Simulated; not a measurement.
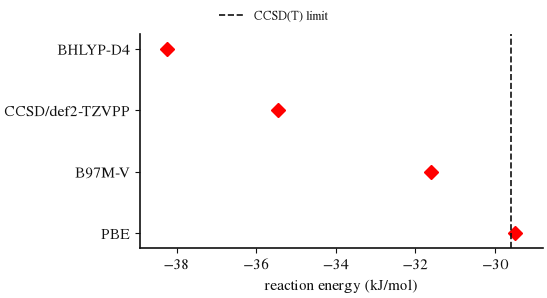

Electronic reaction energy of CHBBrFO (FC1(Br)BO1) + NH₃ (N) → CH₃BFNO (NC1(F)BO1) + HBr (Br) (SMILES in brackets) at several levels (functionals in def2-TZVPP unless a basis is named), isolated molecules at PBE0-D4 triple-zeta geometries, minima by their frequencies, no zero-point or thermal terms. The line is frozen-core CCSD(T) at the basis limit (MP2 extrapolated from triple and quadruple zeta, plus CCSD(T) less MP2 in a smaller set). No dispersion term is added to PBE. The distance of CCSD/def2-TZVPP to the limit includes basis error.

What do zero-point energy and temperature add?

Answer. Zero-point change −4.1 kJ/mol; at 298.15 K and 1 bar the CCSD(T) limit plus thermal terms gives an enthalpy of reaction of −34.6 and a free energy of −32.4 kJ/mol (harmonic PBE0-D4 modes, ideal gas).

Give the values.

Answer.
```csv
level,kJ/mol,less CCSD(T) limit
BHLYP-D4,−38.2,−8.6
CCSD/def2-TZVPP,−35.5,−5.8
B97M-V,−31.6,−2.0
PBE,−29.5,0.1
CCSD(T) limit,−29.6,0.0
```

Caveats: no scalar relativity up to krypton; outer-core shells are correlated without core-valence functions, which makes the correlated values less sure.
